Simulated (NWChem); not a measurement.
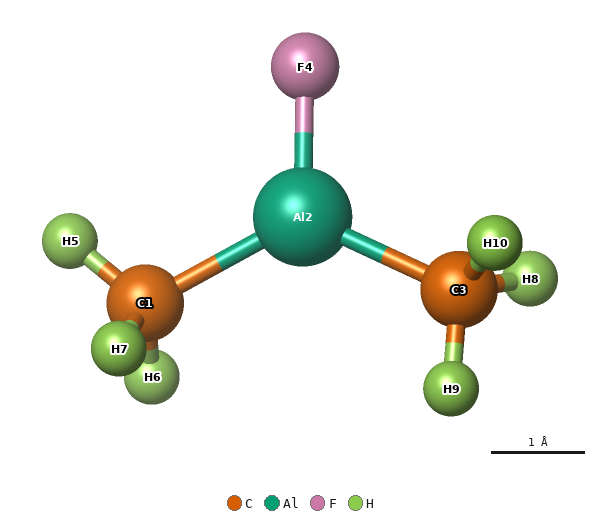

The input geometry (ball-and-stick view, seen at a tilt; atoms are numbered from 1 in the order of the input). Sticks mark near contacts. Bond lengths as drawn: Al–C 1.94 Å, Al–F 1.66 Å and C–H 1.09 to 1.10 Å.

## Single-point calculation of C₂H₆AlF (part 1 of 2)

System: C₂H₆AlF, multiplicity 3, SMILES [CH3][Al]([CH3])[F].
Method: HF/def2-SVP, UHF (NWChem 7.3.0).

The geometry is that of the parent species in another charge or spin state. The geometry comes from this level: PBE0-D4/def2-TZVP.

## What the program printed
```
Northwest Computational Chemistry Package (NWChem) 7.3.0
             --------------------------------------------------------

           Job information
           ---------------

    nwchem branch   = 7.3.0
    use scalapack   = T
    input           = a.nw
    prefix          = a.
    data base       = ./a.db
    status          = startup
    nproc           =        1

           Memory information
           ------------------

    heap     =     72089594 doubles =      550.0 Mbytes
    stack    =     72089599 doubles =      550.0 Mbytes
    global   =    144179200 doubles =     1100.0 Mbytes (distinct from heap & stack)
    total    =    288358393 doubles =     2200.0 Mbytes
    verify   = yes
    hardfail = no

           Directory information
           ---------------------

  0 permanent = .
  0 scratch   = .

                                NWChem Input Module
                                -------------------

                                      C2H6AlF
                                      -------

 Scaling coordinates for geometry "geometry" by  1.889725989
 (inverse scale =  0.529177249)

                             Geometry "geometry" -> ""
                             -------------------------

 Output coordinates in angstroms (scale by  1.889725989 to convert to a.u.)

  No.       Tag          Charge          X              Y              Z
 ---- ---------------- ---------- -------------- -------------- --------------
    1 C                    6.0000    -0.56670000     1.41260000    -0.85850000
    2 Al                  13.0000    -0.28860000    -0.44530000    -0.36430000
    3 C                    6.0000     0.79470000    -1.09310000     1.11220000
    4 F                    9.0000    -1.04730000    -1.60060000    -1.28130000
    5 H                    1.0000    -1.18440000     1.51710000    -1.75290000
    6 H                    1.0000    -1.05400000     1.96340000    -0.04680000
    7 H                    1.0000     0.38710000     1.91730000    -1.04380000
    8 H                    1.0000     0.18940000    -1.67670000     1.81320000
    9 H                    1.0000     1.26980000    -0.28380000     1.67200000
   10 H                    1.0000     1.58320000    -1.76230000     0.75340000

      Atomic Mass
      -----------

      C                 12.000000
      Al                26.981540
      F                 18.998400
      H                  1.007825

 Effective nuclear repulsion energy (a.u.)     153.3243858163

            Nuclear Dipole moment (a.u.)
            ----------------------------
        X                 Y               Z
 ---------------- ---------------- ----------------
   -20.0658664371   -31.3737977802   -25.2284088653

            XYZ format geometry
            -------------------
    10
 geometry
 C                    -0.56670000     1.41260000    -0.85850000
 Al                   -0.28860000    -0.44530000    -0.36430000
 C                     0.79470000    -1.09310000     1.11220000
 F                    -1.04730000    -1.60060000    -1.28130000
 H                    -1.18440000     1.51710000    -1.75290000
 H                    -1.05400000     1.96340000    -0.04680000
 H                     0.38710000     1.91730000    -1.04380000
 H                     0.18940000    -1.67670000     1.81320000
 H                     1.26980000    -0.28380000     1.67200000
 H                     1.58320000    -1.76230000     0.75340000

 ==============================================================================
                                internuclear distances
 ------------------------------------------------------------------------------
       center one      |      center two      | atomic units |  angstroms
 ------------------------------------------------------------------------------
    2 Al               |   1 C                |     3.67082  |     1.94252
    3 C                |   2 Al               |     3.67076  |     1.94248
    4 F                |   2 Al               |     3.13446  |     1.65868
    5 H                |   1 C                |     2.06355  |     1.09198
    6 H                |   1 C                |     2.06983  |     1.09531
    7 H                |   1 C                |     2.06905  |     1.09489
    8 H                |   3 C                |     2.06869  |     1.09470
    9 H                |   3 C                |     2.06496  |     1.09273
   10 H                |   3 C                |     2.06862  |     1.09467
 ------------------------------------------------------------------------------
                         number of included internuclear distances:          9
 ==============================================================================

 ==============================================================================
                                 internuclear angles
 ------------------------------------------------------------------------------
        center 1       |       center 2       |       center 3       |  degrees
 ------------------------------------------------------------------------------
    2 Al               |   1 C                |   5 H                |   112.39
    2 Al               |   1 C                |   6 H                |   110.86
    2 Al               |   1 C                |   7 H                |   111.05
    5 H                |   1 C                |   6 H                |   107.89
    5 H                |   1 C                |   7 H                |   108.06
    6 H                |   1 C                |   7 H                |   106.33
    1 C                |   2 Al               |   3 C                |   126.31
    1 C                |   2 Al               |   4 F                |   117.39
    3 C                |   2 Al               |   4 F                |   116.30
    2 Al               |   3 C                |   8 H                |   110.86
    2 Al               |   3 C                |   9 H                |   112.64
    2 Al               |   3 C                |  10 H                |   110.88
    8 H                |   3 C                |   9 H                |   107.89
    8 H                |   3 C                |  10 H                |   106.40
    9 H                |   3 C                |  10 H                |   107.91
 ------------------------------------------------------------------------------
                            number of included internuclear angles:         15
 ==============================================================================

 Summary of "ao basis" -> "" (spherical)
 ------------------------------------------------------------------------------
       Tag                 Description            Shells   Functions and Types
 ---------------- ------------------------------  ------  ---------------------
 *                          def2-SVP                  on all atoms

                      Basis "ao basis" -> "ao basis" (spherical)
                      -----
  [basis functions not shown]

 Summary of "ao basis" -> "ao basis" (spherical)
 ------------------------------------------------------------------------------
       Tag                 Description            Shells   Functions and Types
 ---------------- ------------------------------  ------  ---------------------
 C                          def2-SVP                 6       14   3s2p1d
 Al                         def2-SVP                 8       18   4s3p1d
 F                          def2-SVP                 6       14   3s2p1d
 H                          def2-SVP                 3        5   2s1p

                                 NWChem SCF Module
                                 -----------------

                                      C2H6AlF

  ao basis        = "ao basis"
  functions       =    90
  atoms           =    10
  alpha electrons =    21
  beta  electrons =    19
  charge          =   0.00
  wavefunction    = UHF
  input vectors   = atomic
  output vectors  = ./a.movecs
  use symmetry    = F
  symmetry adapt  = F

 Summary of "ao basis" -> "ao basis" (spherical)
 ------------------------------------------------------------------------------
       Tag                 Description            Shells   Functions and Types
 ---------------- ------------------------------  ------  ---------------------
 C                          def2-SVP                 6       14   3s2p1d
 Al                         def2-SVP                 8       18   4s3p1d
 F                          def2-SVP                 6       14   3s2p1d
 H                          def2-SVP                 3        5   2s1p

 Forming initial guess at       0.0s

      Superposition of Atomic Density Guess
      -------------------------------------

 Sum of atomic energies:        -419.32922369

      Non-variational initial energy
      ------------------------------

 Total energy =    -420.842237
 1-e energy   =    -883.401844
 2-e energy   =     309.235221
 HOMO         =      -0.344665
 LUMO         =       0.005225

 Starting SCF solution at       0.3s

 ----------------------------------------------
         Quadratically convergent UHF

 Convergence threshold     :          1.000E-08
 Maximum no. of iterations :           80
 Integral*density screening:          1.000E-10
 ----------------------------------------------

              iter       energy          gnorm     gmax       time
             ----- ------------------- --------- --------- --------
                 1     -420.1185542792  7.67D-01  1.76D-01      0.9
                 2     -420.1920503826  2.74D-01  6.37D-02      2.0
                 3     -420.2096300639  1.38D-02  3.35D-03      3.8
  ga_iter_lsolve: convergence stagnant ... aborting solve

 Disabled NR: increased maxiter to  90
```

The NWChem run behind this (10 atoms in its input) took 93 s on one thread of Intel Xeon Platinum 8488C (Sapphire Rapids). The command was `nwchem a.nw > a.out`. The host was shared with other jobs.
